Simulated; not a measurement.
# Barriers and T(E) in SiC/MgB2

Is SiC/MgB2 a contact for electrons or for holes? The semiconductor is SiC zinc blende(111), undoped, with its far face capped by hydrogen, and the metal is MgB2 AlB2(0001), in direct contact. After relaxation the nearest pair at the metal is Mg–Si at 3.01 Å, at a slant. The common net has a side of 3.097 Å, which strains the semiconductor by +0.0 % and the metal by +0.9 %, against typed lattice constants near PBE's. The first steps treat the bulk crystals alone.

Calculated with an electronic-structure code; PBE DFT, plane waves, PAW files, in the first sound run; inputs show where later runs differ.

### Step 1. The starting structure

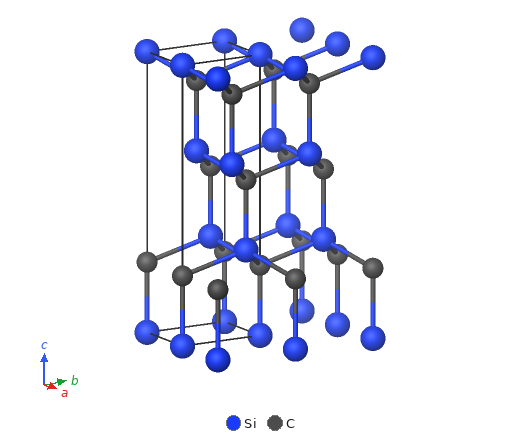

The starting structure, seen slightly off an axis (silicon blue, carbon dark grey). 2×2×1 cells are drawn. Bonds to atoms that aren't drawn are left out. Some periodic images of atoms are drawn too.

### Step 2. The strained electrode, 6 atoms, electrode SiC zinc blende(111)

The electrode is held to the junction's net and relaxed along the normal; its spacing is used for the ideal lead layers.

File input.yaml:

```yaml
crystal:
  lattice:
    - [3.097, 0.0, 0.0]
    - [-1.5485, 2.6820806755, 0.0]
    - [0.0, 0.0, 7.5866014998]
  atoms:
    - { symbol: Si, position: [0.0, 0.0, 0.0] }
    - { symbol: C, position: [0.0, 0.0, 0.25] }
    - { symbol: Si, position: [0.3333333333, 0.6666666667, 0.3333333333] }
    - { symbol: C, position: [0.3333333333, 0.6666666667, 0.5833333333] }
    - { symbol: Si, position: [0.6666666667, 0.3333333333, 0.6666666667] }
    - { symbol: C, position: [0.6666666667, 0.3333333333, 0.9166666667] }
kpoints:
  mp_grid: { grid: [12, 12, 4] }
scf:
  occupations: { method: fermi_dirac, width: 0.1 }
  max_iter: 150
hamiltonian:
  xc: pbe
relax:
  f_tol: 0.01
  max_steps: 40
  cell: { fix: [a, b, angles] }
```

Started as:

```sh
$ dft run input.yaml --threads 4 --pin off --max-ram 12288MiB --backend cpu --events-out ev --progress --plain --runs-dir out
```

Numbers of over 12 decimals in the logs are rounded to 6 here.

What it wrote:

```text
Engine: dft, x86_64-unknown-linux-gnu
Pseudopotentials: kind: paw
Pseudopotential: Si, paw, valence charge 4, recommended cutoff 420 eV (normal), Si.paw
Pseudopotential: C, paw, valence charge 4, recommended cutoff 420 eV (normal), C.paw
Functional definition: PBE
  parameter kappa = 0.804
  parameter beta = 0.066725
  exchange = pbe_x(kappa = kappa, mu = beta*pi^2/3)
  correlation = pbe_c(beta = beta)
Crystal: 6 atoms, lattice volume = 63.017 Å³
Basis set: ecut = 420 eV, 1225 PW (Γ), exchange–correlation on 48×48×108 points (8 copies of the dense FFT grid, shifted against one another)
Bands: 18, of which v1, the nominal top of the filled ones, is band 12 counted from 1 (11 counted from 0)
Symmetry: 18 space group operations
Space group: R3m (ITA 160), of the structure as read, at distance tolerance 4.0e-5 Å
k-points: 69 of 576 (time reversal used)
Non-local potential: Si, projectors of the file, l = 0: 2, l = 1: 2, l = 2: 2
Non-local potential: C, projectors of the file, l = 0: 2, l = 1: 2, l = 2: 1
PAW form: soft (Blöchl's): semilocal exchange-correlation on the pseudo side does not see the compensation charge
PAW one-centre angular grid: Si, 110 points (default); XC on 64 Gauss nodes
PAW one-centre angular grid: C, 110 points (default); XC on 64 Gauss nodes
Initial density: superposition of atomic densities (neutral atoms: chi_scale 0, normalization atom), corrected by the library's trained network
Initial wavefunctions: pseudopotential atomic-orbital guess
Functional: x = pbe(κ = 0.804, μ = 0.219515), c = pbe(β = 0.066725)
SCF iter   1: F=—  HF=-2661.480582 eV  |F-HF|=—  |Δ(HF+E_count)|=         —  Δρ=2.38e-3  dr2=3.80e-3  ethr=1.77e-3  ⟨swp⟩=5.7  Hψ=7146  notcnv=0
preconditioner: auto → none  [insulator: Δε(μ)=1.348 eV  Ē_g=11.854 eV  σ=0.100 eV  W_gap=1.00  n_scr=4 (ndim 8)  ℏωp=22.9 eV  f_vac=0.000  D(μ)=0.00/eV (n_scr^D=0)  ε∞_Penn≈4.7]
SCF iter   2: F=—  HF=-2661.480515 eV  |F-HF|=—  |Δ(HF+E_count)|=   6.75e-5  Δρ=5.54e-4  dr2=5.85e-5  ethr=1.58e-5  ⟨swp⟩=2.3  Hψ=2588  notcnv=0
SCF iter   3: F=—  HF=-2661.480679 eV  |F-HF|=—  |Δ(HF+E_count)|=   1.64e-4  Δρ=2.58e-4  dr2=1.20e-5  ethr=2.44e-7  ⟨swp⟩=2.8  Hψ=1980  notcnv=0
iter 4 did not close the SCF: its close was put off for the readings that it lacked (scf_convergence_deferred on its scf_iter line)
SCF iter   4: F=-2661.480725 eV  HF=-2661.480725 eV  |F-HF|=1.88e-7  |Δ(HF+E_count)|=   4.61e-5  Δρ=1.36e-5  dr2=5.17e-8  ethr=5.01e-8  ⟨swp⟩=2.0  Hψ=1946  notcnv=0
iter 5 did not close the SCF: its close was put off for the readings that it lacked (scf_convergence_deferred on its scf_iter line)
SCF iter   5: F=-2661.480725 eV  HF=-2661.480725 eV  |F-HF|=7.41e-10  |Δ(HF+E_count)|=   2.12e-7  Δρ=1.49e-6  dr2=9.24e-10  ethr=2.16e-10  ⟨swp⟩=2.0  Hψ=1968  notcnv=0
SCF iter   6: F=-2661.480725 eV  HF=-2661.480725 eV  |F-HF|=2.86e-11  |Δ(HF+E_count)|=  8.76e-10  Δρ=2.40e-7  dr2=2.15e-11  ethr=3.85e-12  ⟨swp⟩=1.4  Hψ=3466  notcnv=0
SCF 1 converged in 6 iterations: F = -2661.480725 eV  dr2 = 2.15e-11
  greatest PAW one-centre occupation: 0.643 electrons in one spin orbital (limit 2), on the C atom at site 5 (counted from 0), in its partial waves of l = 0
relax step   1: F+E_penalty+E_count = -2661.48072521 eV  Δ(F+E_penalty+E_count) = +0.000e0 eV  max|allowed force component| = 6.019e-4 eV/Å  Δτ_max = 0.0000 Å  P = -0.028 GPa  Ω = 63.017 Å³  fix = [a, b, alpha, beta, gamma]  reactions: a -0.015, b -0.015 GPa  (6 SCF iters, dr2 threshold 1.00e-7 eV, accepted)
Crystal: 6 atoms, lattice volume = 63.013 Å³
Initial density: handed on by an earlier stage of this run
Initial wavefunctions: those handed on with the density
iter 1 solved again at ethr=1.37e-9 eV; its pass at ethr=3.10e-3 eV (dr2=3.29e-7 eV) is discarded
SCF iter   1: F=—  HF=-2661.480711 eV  |F-HF|=—  |Δ(HF+E_count)|=         —  Δρ=2.20e-5  dr2=3.34e-7  ethr=1.37e-9  ⟨swp⟩=2.6  Hψ=6856  notcnv=0
preconditioner: auto → none  [insulator: Δε(μ)=1.373 eV  Ē_g=11.864 eV  σ=0.100 eV  W_gap=1.00  n_scr=4 (ndim 8)  ℏωp=22.9 eV  f_vac=0.000  D(μ)=0.00/eV (n_scr^D=0)  ε∞_Penn≈4.7]
SCF iter   2: F=—  HF=-2661.480735 eV  |F-HF|=—  |Δ(HF+E_count)|=   2.39e-5  Δρ=5.92e-6  dr2=1.73e-8  ethr=1.37e-9  ⟨swp⟩=2.0  Hψ=2070  notcnv=0
iter 3 did not close the SCF: its close was put off for the readings that it lacked (scf_convergence_deferred on its scf_iter line)
SCF iter   3: F=-2661.480735 eV  HF=-2661.480735 eV  |F-HF|=8.55e-11  |Δ(HF+E_count)|=   4.46e-9  Δρ=1.91e-6  dr2=1.29e-9  ethr=7.19e-11  ⟨swp⟩=2.1  Hψ=2056  notcnv=0
iter 4 did not close the SCF: its close was put off for the readings that it lacked (scf_convergence_deferred on its scf_iter line)
SCF iter   4: F=-2661.480735 eV  HF=-2661.480735 eV  |F-HF|=1.64e-11  |Δ(HF+E_count)|=  4.00e-11  Δρ=3.09e-7  dr2=2.37e-11  ethr=5.39e-12  ⟨swp⟩=2.0  Hψ=2072  notcnv=0
iter 5 did not close the SCF: its close was put off for the readings that it lacked (scf_convergence_deferred on its scf_iter line)
SCF iter   5: F=-2661.480735 eV  HF=-2661.480735 eV  |F-HF|=9.09e-13  |Δ(HF+E_count)|=  1.96e-11  Δρ=2.92e-8  dr2=3.28e-13  ethr=1.00e-12  ⟨swp⟩=1.0  Hψ=1242  notcnv=0
iter 6 did not close the SCF: its close was put off for the readings that it lacked (scf_convergence_deferred on its scf_iter line)
SCF iter   6: F=-2661.480735 eV  HF=-2661.480735 eV  |F-HF|=1.36e-12  |Δ(HF+E_count)|=  1.36e-12  Δρ=5.76e-9  dr2=1.10e-14  ethr=1.00e-12  ⟨swp⟩=1.0  Hψ=1242  notcnv=0
SCF iter   7: F=-2661.480735 eV  HF=-2661.480735 eV  |F-HF|=9.09e-13  |Δ(HF+E_count)|=  4.55e-13  Δρ=1.24e-9  dr2=7.61e-16  ethr=1.00e-12  ⟨swp⟩=1.0  Hψ=2760  notcnv=0
SCF 2 converged in 7 iterations: F = -2661.480735 eV  dr2 = 7.61e-16
relax step   2: F+E_penalty+E_count = -2661.48073472 eV  Δ(F+E_penalty+E_count) = -9.504e-6 eV  max|allowed force component| = 1.022e-3 eV/Å  Δτ_max = 0.0000 Å  P = -0.011 GPa  Ω = 63.013 Å³  energy of the carried Pulay correction = +8.637e-6 eV  fix = [a, b, alpha, beta, gamma]  reactions: a -0.010, b -0.010 GPa  (7 SCF iters, dr2 threshold 7.10e-9 eV, accepted)
Initial wavefunctions: pseudopotential atomic-orbital guess (no wavefunctions were taken with the density)
iter 1 solved again at ethr=7.88e-8 eV; its pass at ethr=3.10e-3 eV (dr2=1.89e-5 eV) is discarded
SCF iter   1: F=—  HF=-2661.480711 eV  |F-HF|=—  |Δ(HF+E_count)|=         —  Δρ=4.10e-6  dr2=4.73e-9  ethr=7.88e-8  ⟨swp⟩=3.0  Hψ=10492  notcnv=0
eigensolver tolerance schedule: the retry pair's looser diagonalisation over-reported the residual by 3999.72 of it (diagonalisation noise at 0.11 of the residual, at the tolerance the schedule requests for it); recorded, not acted on — ethr = c·dr2/N_el stays at c = 1.0e-1
SCF iter   2: F=—  HF=-2661.480735 eV  |F-HF|=—  |Δ(HF+E_count)|=   2.39e-5  Δρ=2.24e-6  dr2=1.79e-9  ethr=1.97e-11  ⟨swp⟩=3.0  Hψ=2814  notcnv=0
SCF iter   3: F=—  HF=-2661.480735 eV  |F-HF|=—  |Δ(HF+E_count)|=  2.12e-10  Δρ=1.44e-6  dr2=6.54e-10  ethr=7.44e-12  ⟨swp⟩=1.0  Hψ=1242  notcnv=0
SCF iter   4: F=—  HF=-2661.480735 eV  |F-HF|=—  |Δ(HF+E_count)|=  4.32e-11  Δρ=9.20e-7  dr2=2.44e-10  ethr=2.72e-12  ⟨swp⟩=1.0  Hψ=1242  notcnv=0
SCF iter   5: F=—  HF=-2661.480735 eV  |F-HF|=—  |Δ(HF+E_count)|=  3.18e-12  Δρ=7.00e-7  dr2=1.37e-10  ethr=1.02e-12  ⟨swp⟩=1.0  Hψ=1242  notcnv=0
SCF iter   6: F=—  HF=-2661.480735 eV  |F-HF|=—  |Δ(HF+E_count)|=  1.36e-12  Δρ=5.38e-7  dr2=8.15e-11  ethr=1.00e-12  ⟨swp⟩=1.0  Hψ=1242  notcnv=0
iter 7 did not close the SCF: its close was put off for the readings that it lacked (scf_convergence_deferred on its scf_iter line)
SCF iter   7: F=-2661.480735 eV  HF=-2661.480735 eV  |F-HF|=3.18e-12  |Δ(HF+E_count)|=  1.82e-12  Δρ=2.87e-7  dr2=2.32e-11  ethr=1.00e-12  ⟨swp⟩=1.0  Hψ=1242  notcnv=0
iter 8 did not close the SCF: its close was put off for the readings that it lacked (scf_convergence_deferred on its scf_iter line)
SCF iter   8: F=-2661.480735 eV  HF=-2661.480735 eV  |F-HF|=1.36e-12  |Δ(HF+E_count)|=  9.09e-13  Δρ=1.05e-7  dr2=3.07e-12  ethr=1.00e-12  ⟨swp⟩=1.0  Hψ=1242  notcnv=0
iter 9 did not close the SCF: its close was put off for the readings that it lacked (scf_convergence_deferred on its scf_iter line)
SCF iter   9: F=-2661.480735 eV  HF=-2661.480735 eV  |F-HF|=9.09e-13  |Δ(HF+E_count)|=  9.09e-13  Δρ=3.65e-8  dr2=3.66e-13  ethr=1.00e-12  ⟨swp⟩=1.0  Hψ=1242  notcnv=0
iter 10 did not close the SCF: its close was put off for the readings that it lacked (scf_convergence_deferred on its scf_iter line)
SCF iter  10: F=-2661.480735 eV  HF=-2661.480735 eV  |F-HF|=1.82e-12  |Δ(HF+E_count)|=  1.82e-12  Δρ=3.81e-10  dr2=8.70e-17  ethr=1.00e-12  ⟨swp⟩=1.0  Hψ=1242  notcnv=0
SCF iter  11: F=-2661.480735 eV  HF=-2661.480735 eV  |F-HF|=2.27e-12  |Δ(HF+E_count)|=  2.73e-12  Δρ=4.02e-10  dr2=8.27e-17  ethr=1.00e-12  ⟨swp⟩=1.0  Hψ=2766  notcnv=0
SCF 3 converged in 11 iterations: F = -2661.480735 eV  dr2 = 8.27e-17
relax step   3: F+E_penalty+E_count = -2661.48073472 eV  Δ(F+E_penalty+E_count) = -4.547e-13 eV  max|allowed force component| = 1.022e-3 eV/Å  Δτ_max = 0.0000 Å  P = -0.012 GPa  Ω = 63.013 Å³  fix = [a, b, alpha, beta, gamma]  reactions: a -0.011, b -0.011 GPa  stress off target by 1.37e-2 GPa on what of the cell is left free  SCF on the basis re-selected at this cell (its energy is not comparable with the rows above)  (11 SCF iters)
basis re-selected at this cell: Δ(F+E_penalty+E_count) = -4.547e-13 eV, ΔP = -0.000 GPa vs the last step (what re-selecting the basis moved, of the pressure what is left beyond the Pulay correction that the steps carried, after the strain that the cell walked since its last selection, with what the two solves' SCF thresholds leave and, on support functions, any second-order correction that the steps lacked; it is no  [...]
SCF converged after 11 iterations
Free energy (F): -2661.480735 eV
Harris-Foulkes:  -2661.480735 eV  (|F-HF|=2.27e-12)
Internal energy: -2661.480680 eV  (E = F + TS)
E sigma→0 (E₀):  -2661.480708 eV
Entropy (-TS):   -0.000054 eV (-0.009 meV/atom)
Fermi energy:    10.071551 eV
--- Per-component energies (eV) ---
  E_band       = 82.509951
  E_kinetic    = 404.742827
  E_local      = -315.956988  (includes V_loc(G=0)·N_el)
  E_nonlocal   = 154.990211
  E_hartree    = 96.611039
  E_xc         = -315.708293
  E_vxc        = -327.066085  (∫ρ·V_xc dr)
  E_paw        = -1836.062422  (= ΣΔE_a)
  E_vpaw       = -27.422126  (= ΣTr[D̂ρ^β])
  E_aug_tail   = 0.000034  (compensation charges beyond the density's cutoff)
  E_ewald      = -850.097088
  E_smearing   = -0.000054  (= −TS)
  E_closure    = -0.000000  (closes the sum)
  Σ components = -2661.480735   (vs F -2661.480735, Δ=0.00e0)
--- Forces (eV/Å), atoms counted from 1 ---
  atom   1  Si    -0.00000000    -0.00000000     0.00102225
  atom   2  C      0.00000000     0.00000000    -0.00102213
  atom   3  Si     0.00000000    -0.00000000     0.00102225
  atom   4  C      0.00000000     0.00000000    -0.00102213
  atom   5  Si    -0.00000000    -0.00000000     0.00102225
  atom   6  C      0.00000000     0.00000000    -0.00102213
  max |Σ_I F_I| component: 3.53e-7 eV/Å
--- Stress (GPa, compression-positive) ---
       -0.010601      -0.000000       0.000000
       -0.000000      -0.010601       0.000000
        0.000000       0.000000      -0.013740
  P = ⅓ Tr σ = -0.0116 GPa (-0.116 kbar)
--- Relaxed structure (2 steps of the walk, 2 accepted, 1 SCFs on fresh bases) ---
  F+E_penalty+E_count = -2661.48073472 eV   max|allowed force component| = 1.022e-3 eV/Å   (the final SCF, on the basis selected at the relaxed cell)
  cell:  # Å, volume = 63.0125 Å³
    - [3.097000, 0, 0]
    - [-1.548500, 2.682081, 0]
    - [0, 0, 7.586017]
  atoms:
    - { symbol: Si, position: [0, 0, -3.8737420140314935e-6] }
    - { symbol: C, position: [0, 0, 0.250004] }
    - { symbol: Si, position: [0.333333, 0.666667, 0.333329] }
    - { symbol: C, position: [0.333333, 0.666667, 0.583337] }
    - { symbol: Si, position: [0.666667, 0.333333, 0.666663] }
    - { symbol: C, position: [0.666667, 0.333333, 0.916671] }
```

Run time: 6.1 s. Hardware: 4 threads of Intel Xeon Platinum 8488C (Sapphire Rapids), shared host; peak memory 0.48 GiB.

Little changed from the start: no atom moved by 0.005 Å and no cell edge by 0.1 %.

This step gave:

- free energy: -2661.4807 eV
- Fermi energy: 10.07 eV
- pressure: -0.01165 GPa

### Step 3. The strained electrode, 3 atoms, electrode MgB2 AlB2(0001)

System of this step: MgB2. Symmetry: P6/mmm, No. 191, hexagonal system. Conventional cell: a = 3.097 Å, b = 3.097 Å, c = 3.508 Å, α = 90.00°, β = 90.00°, γ = 120.00°. Nearest to Mg lie 12 B at 2.50 Å. Nearest to B lie 3 B at 1.79 Å and 6 Mg at 2.50 Å. Farther neighbours are not listed.

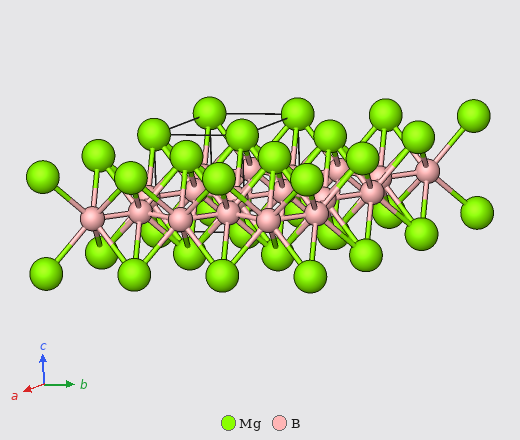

The cell of this step (magnesium green, boron pink). 3×3×1 cells are drawn. Some periodic images of atoms are drawn too.

The electrode is held to the junction's net and relaxed along the normal; its spacing is used for the ideal lead layers.

input.yaml, the sections that differ from step 2:

```yaml
crystal:
  lattice:
    - [3.097, 0.0, 0.0]
    - [-1.5485, 2.6820806755, 0.0]
    - [0.0, 0.0, 3.5082680782]
  atoms:
    - { symbol: Mg, position: [0.0, 0.0, 0.0] }
    - { symbol: B, position: [0.3333333333, 0.6666666667, 0.5] }
    - { symbol: B, position: [0.6666666667, 0.3333333333, 0.5] }
kpoints:
  mp_grid: { grid: [12, 12, 9] }
# scf, hamiltonian, relax: as in step 2
```

What it wrote:

```text
[...]
Crystal: 3 atoms, lattice volume = 29.141 Å³
Basis set: ecut = 420 eV, 563 PW (Γ), exchange–correlation on 48×48×48 points (8 copies of the dense FFT grid, shifted against one another)
Bands: 12, of which v1, the nominal top of the filled ones, is band 8 counted from 1 (7 counted from 0)
Symmetry: 24 space group operations
[...]
k-points: 95 of 1296
[...]
SCF iter   1: F=—  HF=-2236.030635 eV  |F-HF|=—  |Δ(HF+E_count)|=         —  Δρ=1.15e-3  dr2=2.32e-4  ethr=1.77e-3  ⟨swp⟩=5.0  Hψ=6020  notcnv=0
[...]
SCF iter   6: F=-2236.031486 eV  HF=-2236.031486 eV  |F-HF|=1.87e-8  |Δ(HF+E_count)|=   1.10e-7  Δρ=9.42e-6  dr2=1.14e-8  ethr=6.25e-10  ⟨swp⟩=4.0  Hψ=3737  notcnv=0
SCF 1 converged in 6 iterations: F = -2236.031486 eV  dr2 = 1.14e-8
[...]
relax step   1: F+E_penalty+E_count = -2236.03148586 eV  Δ(F+E_penalty+E_count) = +0.000e0 eV  max|allowed force component| = 1.881e-16 eV/Å  Δτ_max = 0.0000 Å  P = -1.873 GPa  Ω = 29.141 Å³  fix = [a, b, alpha, beta, gamma]  reactions: a -3.032, b -3.032 GPa  (6 SCF iters, dr2 threshold 1.00e-7 eV, accepted)
Crystal: 3 atoms, lattice volume = 29.187 Å³
[...]
SCF iter   2: F=-2236.031508 eV  HF=-2236.031508 eV  |F-HF|=9.10e-8  |Δ(HF+E_count)|=   2.05e-5  Δρ=3.60e-5  dr2=1.76e-7  ethr=1.87e-9  ⟨swp⟩=3.6  Hψ=4405  notcnv=0
SCF 2 converged in 2 iterations: F = -2236.031508 eV  dr2 = 1.76e-7
relax step   2: F+E_penalty+E_count = -2236.03150784 eV  Δ(F+E_penalty+E_count) = -2.198e-5 eV  max|allowed force component| = 2.660e-16 eV/Å  Δτ_max = 0.0000 Å  P = -2.040 GPa  Ω = 29.187 Å³  energy of the carried Pulay correction = -4.604e-5 eV  fix = [a, b, alpha, beta, gamma]  reactions: a -3.076, b -3.076 GPa  (2 SCF iters, dr2 threshold 3.00e-7 eV, accepted)
[...]
SCF iter   5: F=-2236.031558 eV  HF=-2236.031558 eV  |F-HF|=2.27e-12  |Δ(HF+E_count)|=  9.14e-11  Δρ=1.10e-7  dr2=1.33e-12  ethr=1.00e-12  ⟨swp⟩=5.5  Hψ=4489  notcnv=0
SCF 3 converged in 5 iterations: F = -2236.031558 eV  dr2 = 1.33e-12
relax step   3: F+E_penalty+E_count = -2236.03155826 eV  Δ(F+E_penalty+E_count) = -5.042e-5 eV  max|allowed force component| = 2.660e-16 eV/Å  Δτ_max = 0.0000 Å  P = -2.039 GPa  Ω = 29.187 Å³  fix = [a, b, alpha, beta, gamma]  reactions: a -3.076, b -3.076 GPa  stress off target by 3.61e-2 GPa on what of the cell is left free  SCF on the basis re-selected at this cell (its energy is not comparable with the rows above)  (5 SCF iters)
[...]
SCF converged after 5 iterations
Free energy (F): -2236.031558 eV
[...]
Internal energy: -2236.010848 eV  (E = F + TS)
E sigma→0 (E₀):  -2236.021203 eV
Entropy (-TS):   -0.020710 eV (-6.903 meV/atom)
Fermi energy:    9.130030 eV
[...]
--- Stress (GPa, compression-positive) ---
       -3.076475      -0.000000       0.000000
       -0.000000      -3.076475       0.000000
        0.000000       0.000000       0.036094
  P = ⅓ Tr σ = -2.0390 GPa (-20.390 kbar)
--- Relaxed structure (2 steps of the walk, 2 accepted, 1 SCFs on fresh bases) ---
[...]
cell:  # Å, volume = 29.1868 Å³
    - [3.097000, 0, 0]
    - [-1.548500, 2.682081, 0]
    - [0, 0, 3.513765]
  atoms:
    - { symbol: Mg, position: [0, 0, 0] }
    - { symbol: B, position: [0.333333, 0.666667, 0.5] }
    - { symbol: B, position: [0.666667, 0.333333, 0.5] }
```

Run time: 1.4 s. Hardware: 4 threads; peak memory 0.38 GiB.

The steps of the relaxation:

| step | energy less that of the first step (eV) | largest force component (eV/Å) | pressure (GPa) | volume (Å³) |
| --- | --- | --- | --- | --- |
| 1 | 0.0000 | 0.0000 | -1.87 | 29.14 |
| 2 | 0.0000 | 0.0000 | -2.04 | 29.19 |
| 3* | -0.0001 | 0.0000 | -2.04 | 29.19 |

Relaxation steps marked * repeat the geometry before them on a plane-wave basis chosen anew for their cell, so energy and pressure can jump there.

Forces are held to the 24 operations that the run works with; a distortion that breaks them can't arise in this run.

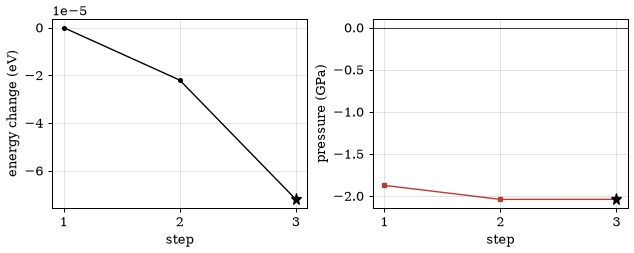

Energy and pressure along the relaxation. Stars mark steps on a basis chosen anew.

| conventional cell, symmetrised | before | after | change |
| --- | --- | --- | --- |
| a (Å) | 3.097 | 3.097 | -0.0 % |
| b (Å) | 3.097 | 3.097 | -0.0 % |
| c (Å) | 3.508 | 3.514 | +0.2 % |
| volume (Å³/atom) | 9.71 | 9.73 | +0.2 % |

The relaxed structure:

```
Mg B
1.0
     3.09700    0.00000    0.00000
    -1.54850    2.68208    0.00000
     0.00000    0.00000    3.51377
Mg B
1 2
Cartesian
  0.0000 0.0000 0.0000
  0.0000 1.7881 1.7569
  1.5485 0.8940 1.7569
```

This step gave:

- free energy: -2236.0316 eV
- Fermi energy: 9.130 eV
- pressure: -2.039 GPa

[end of part 1 of 5]

[Logs are printed without paths, hosts, clocks, repeated set-up lines and the standing remarks that a program may print on its own settings, such as how far it seeks lower states.]

[Hosts, paths, dates, database ids (printed as entryN), source tags and the programs' standing remarks are cut or masked in the printed files.]
